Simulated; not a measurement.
## Electronic structure of CH₄NSi (doublet) in real space

| atom | x (Å) | y (Å) | z (Å) |
| --- | --- | --- | --- |
| N | -0.4083 | -1.4591 | 0.0256 |
| C | 0.0028 | -0.3572 | -0.3179 |
| Si | 0.8777 | 1.0908 | 0.4538 |
| H | -0.8718 | -2.0573 | -0.6642 |
| H | 2.1264 | 1.2777 | -0.3237 |
| H | -0.0144 | 2.2595 | 0.2615 |
| H | 1.2001 | 0.9317 | 1.9001 |

Geometry: PBE0-D4/def2-TZVP.

All numbers below come from UKS PBE0-D4/def2-TZVPP.

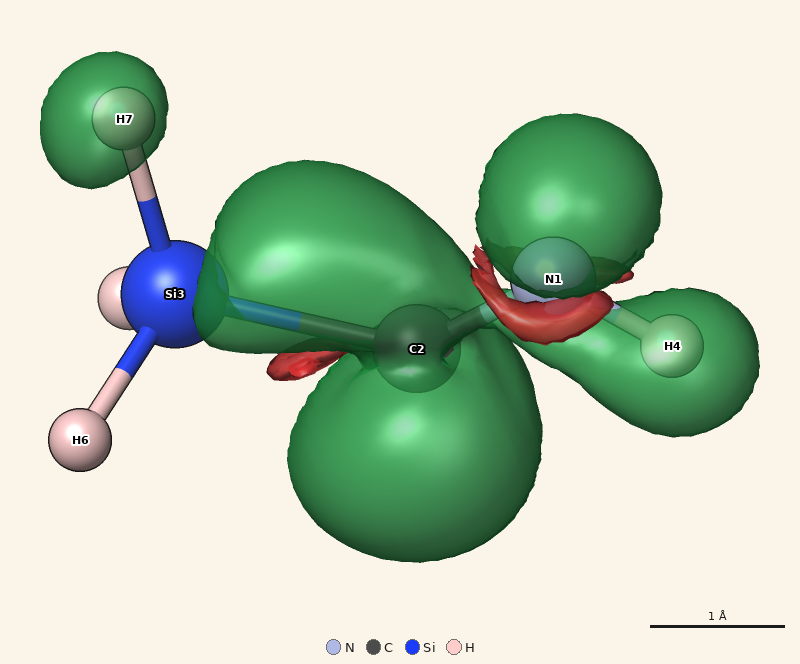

Figure 1. Isosurfaces of the spin density at +0.02 (green) and −0.02 e/Å³ (red), seen at a tilt.

Q: Where is the unpaired spin?

A: The unpaired spin (1 electron) lies mostly on C2 (about 0.6), N1 (about 0.2) and Si3 (about 0.1), in electrons by Hirshfeld's partition.

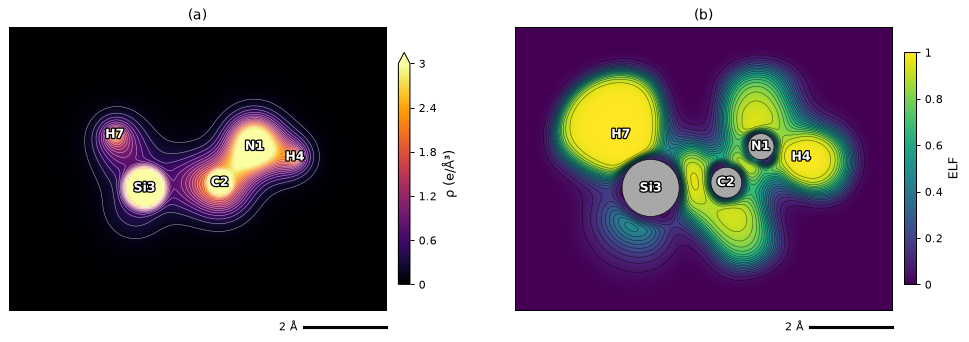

Figure 2. (a) electron density; (b) electron localisation function on the plane of atoms N1, C2 and Si3. Grey discs cover the atomic cores in the ELF map.

Q: What do the fields say about this system?

A: Atoms in the plane: N, C, Si and H.
C–N (1.23 Å): the density is about 3.1 e/Å³ at the midpoint; the ELF peaks at about 0.90 between the atoms (a short, multiple covalent bond).
C–Si (1.86 Å): ρ at the midpoint is about 0.93 e/Å³; the ELF peaks at about 0.95 between the atoms: a covalent bond.
N–H (1.02 Å): the density is about 2.8 e/Å³ at the midpoint; the ELF climbs to about 1 towards the hydrogen, as it does in any bond to H (an ordinary covalent bond to hydrogen).
Si–H (1.49 Å): ρ is about 0.8 e/Å³ halfway; the ELF climbs to about 1 towards the hydrogen.
The ELF also peaks beside C2 and N1, away from the bonds: non-bonding electrons, paired or unpaired.

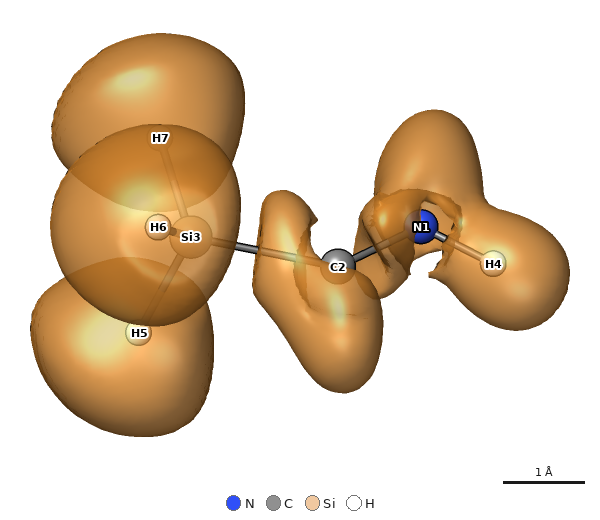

Figure 3. Isosurface of the ELF at 0.75 (orange), seen at a tilt. Only the valence region is drawn (cores and ρ < 0.01 e/Å³ removed).

Q: Describe the localisation domains.

A: At this value the surface marks out three regions around hydrogen nuclei, one region on C in which the atom's valence shell and bonds are merged and one joined region spread over several atoms (H, N), in which their bonds and any lone pairs are merged.

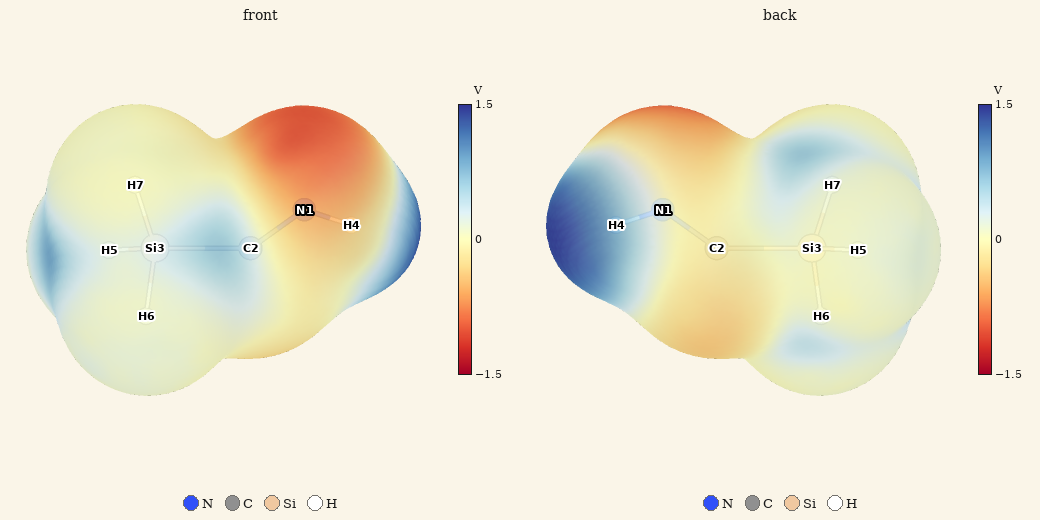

Figure 4. The electrostatic potential painted on the density surface at 0.001 e/bohr³, seen from the front and from behind; the colour scale runs from red (negative) to blue (positive).

Q: Describe the electrostatic potential map.

A: The most negative region (about −1.0 V) lies over N1, the most positive (about +1.5 V) over H4. N1 is a likely acceptor of a hydrogen bond.

Cost: the PBE0-D4/def2-TZVPP run behind this (7 atoms in its input) took 3.7 s of wall time on 2 threads of Arm Neoverse V1. The command was `dft run in.yaml --threads 2 --pin off --events-out ev --progress --plain --max-ram 4352MiB`. The host was shared, so the time is rough. The program was a development build.
